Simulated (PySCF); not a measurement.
**GdN$_{4}$H$_{8}$ (charge −1): single-point calculation**

GdN$_{4}$H$_{8}$, charge −1, multiplicity 8, computed with UKS PBE0, Gd def2-SVP with ECP28, N def2-SVP, H def2-SVP; non-relativistic Hamiltonian with a scalar-relativistic core potential; density fitting (PySCF 2.14.0).

The run did not end well. It belongs to a series of runs on one base structure; here: basis and core treatment small-core/SVP.

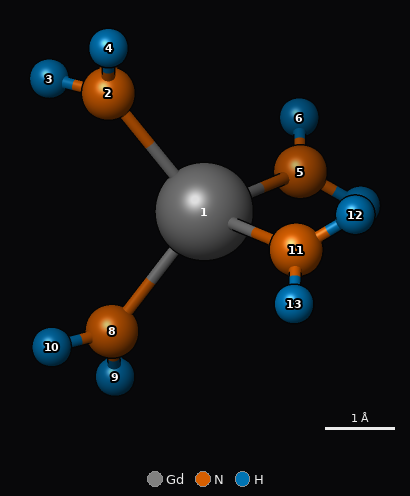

**Figure 1.** The structure as given in the input (ball-and-stick view, seen at a tilt; atoms are numbered from 1 in the order of the input). Sticks mark near contacts. Bond lengths as drawn: Gd–N 2.29 Å and H–N 1.03 Å.

Input file:
```python
mol = gto.M(atom='''
Gd     0.00006    -0.00000    -0.00000
N      1.37339     1.34906     1.23294
H      2.24404     1.01672     1.67515
H      1.34939     2.36063     1.42185
N     -1.37317    -1.23286     1.34922
H     -1.34920    -1.42025     2.36116
H     -2.24448    -1.67450     1.01798
N      1.37339    -1.34906    -1.23294
H      1.34939    -2.36063    -1.42185
H      2.24404    -1.01672    -1.67515
N     -1.37317     1.23286    -1.34922
H     -2.24448     1.67450    -1.01798
H     -1.34920     1.42025    -2.36116''',
    basis={'Gd': 'def2-SVP', 'N': 'def2-SVP', 'H': 'def2-SVP'},
    ecp={'Gd': 'def2-SVP'},
    charge=-1, spin=7)
mf = dft.UKS(mol, xc='PBE0')
mf.grids.atom_grid = (75, 302)  # f atoms: at least (60, 302), unpruned
mf = mf.density_fit()  # Gd def2-universal-JKFIT, N def2-universal-JKFIT, H def2-universal-JKFIT
mf.conv_tol = 1e-08; mf.max_cycle = 55
mf.kernel(dm0)
```

The script is an equivalent of the set-up of the self-consistent field. The run itself was carried out by a driver, which started from the orbitals of the step before it where there was one and computed the further properties.

Hardware: 2 threads of Arm Neoverse V2, 24 GiB of memory available, shared host.

Launched with:
```bash
OMP_NUM_THREADS=2 python <driver script>
```

Output:
```
init E= -1001.45739229539
cycle= 1 E= -971.721899051375  delta_E= 29.7  |g|= 8.84  |ddm|= 3.95
cycle= 2 E= -807.932248441473  delta_E=  164  |g|= 16.6  |ddm|= 18.7
cycle= 3 E= -960.130735326537  delta_E= -152  |g|= 12.7  |ddm|= 18.7
cycle= 4 E= -960.263737839265  delta_E= -0.133  |g|= 12.6  |ddm|= 0.169
cycle= 5 E= -953.007619989382  delta_E= 7.26  |g|= 13.7  |ddm|= 1.37
cycle= 6 E= -946.407871605158  delta_E=  6.6  |g|= 14.3  |ddm|= 1.66
cycle= 7 E= -939.524504286682  delta_E= 6.88  |g|= 15.2  |ddm|= 1.06
cycle= 8 E= -935.269633557567  delta_E= 4.25  |g|= 15.9  |ddm|= 0.906
cycle= 9 E= -937.386721141435  delta_E= -2.12  |g|= 15.5  |ddm|= 1.06
cycle= 10 E= -930.619933678278  delta_E= 6.77  |g|= 18.8  |ddm|=  2.3
cycle= 11 E= -908.751369529238  delta_E= 21.9  |g|= 25.1  |ddm|= 3.03
cycle= 12 E= -844.070115818305  delta_E= 64.7  |g|=   28  |ddm|= 4.35
cycle= 13 E= -764.356283847444  delta_E= 79.7  |g|= 17.4  |ddm|= 27.1
cycle= 14 E= -812.474652439654  delta_E= -48.1  |g|= 30.6  |ddm|= 29.2
cycle= 15 E= -811.565517885889  delta_E= 0.909  |g|= 30.8  |ddm|= 4.83
cycle= 16 E= -803.421494061042  delta_E= 8.14  |g|=   31  |ddm|= 5.32
cycle= 17 E= -798.94516772396  delta_E= 4.48  |g|= 31.2  |ddm|= 0.885
cycle= 18 E= -793.167574174928  delta_E= 5.78  |g|= 31.7  |ddm|= 0.915
cycle= 19 E= -790.852100697934  delta_E= 2.32  |g|= 31.9  |ddm|= 0.797
cycle= 20 E= -691.306063867167  delta_E= 99.5  |g|= 38.8  |ddm|= 14.6
cycle= 21 E= -631.541506815463  delta_E= 59.8  |g|=   43  |ddm|= 14.6
...
cycle= 35 E= -309.125594370327  delta_E= -26.2  |g|=   46  |ddm|= 93.6
cycle= 36 E= -225.772102366501  delta_E= 83.4  |g|= 47.4  |ddm|= 3.71
cycle= 37 E= -227.865838843089  delta_E= -2.09  |g|= 46.8  |ddm|= 1.16
cycle= 38 E= -230.253247763041  delta_E= -2.39  |g|= 46.2  |ddm|= 1.46
cycle= 39 E= -230.338887411936  delta_E= -0.0856  |g|= 46.2  |ddm|= 0.148
cycle= 40 E= -230.107742033132  delta_E= 0.231  |g|= 46.3  |ddm|= 0.211
cycle= 41 E= -230.098232643697  delta_E= 0.00951  |g|= 46.3  |ddm|= 0.0853
cycle= 42 E= -230.217891329223  delta_E= -0.12  |g|= 46.2  |ddm|= 0.12
cycle= 43 E= -230.212671825336  delta_E= 0.00522  |g|= 46.2  |ddm|= 0.0742
cycle= 44 E= -310.070915586851  delta_E= -79.9  |g|= 45.8  |ddm|= 2.72
cycle= 45 E= -283.192760535457  delta_E= 26.9  |g|= 10.2  |ddm|= 93.2
cycle= 46 E= -310.035458905081  delta_E= -26.8  |g|= 45.9  |ddm|= 93.2
cycle= 47 E= -309.841686097908  delta_E= 0.194  |g|= 45.9  |ddm|= 0.178
cycle= 48 E= -309.16310567767  delta_E= 0.679  |g|= 46.1  |ddm|= 0.526
cycle= 49 E= -309.391151561937  delta_E= -0.228  |g|=   46  |ddm|= 0.171
cycle= 50 E= -227.155748796168  delta_E= 82.2  |g|=   47  |ddm|=  3.2
cycle= 51 E= -308.783076073493  delta_E= -81.6  |g|= 46.2  |ddm|= 2.97
cycle= 52 E= -308.978110827101  delta_E= -0.195  |g|= 46.1  |ddm|= 0.229
cycle= 53 E= -309.134482536172  delta_E= -0.156  |g|= 46.1  |ddm|= 0.198
cycle= 54 E= -226.360126733906  delta_E= 82.8  |g|= 47.2  |ddm|= 3.33
cycle= 55 E= -228.814880345312  delta_E= -2.45  |g|= 46.6  |ddm|= 1.42
```

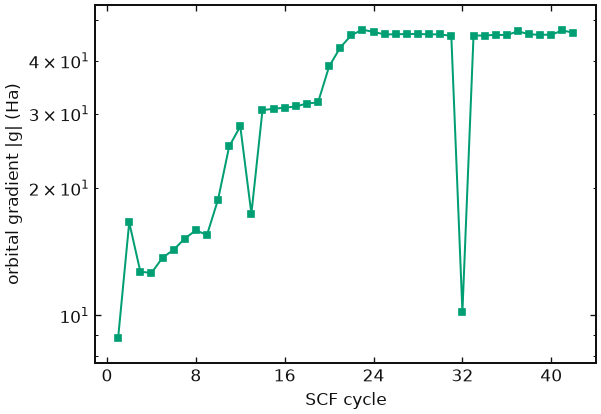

**Figure 2.** Convergence of the self-consistent field: orbital gradient |g| against the SCF cycle. All cycles printed in the log are drawn one after another.

```
SCF not converged.
```

Outcome:

```csv
quantity,value
outcome,not converged
wall time,6.4 min (CPU time 13 min)
peak memory,3.3 GiB
```

Diagnosis:

The run did not converge. Its last values are not results. The SCF reached its limit of 55 cycles.
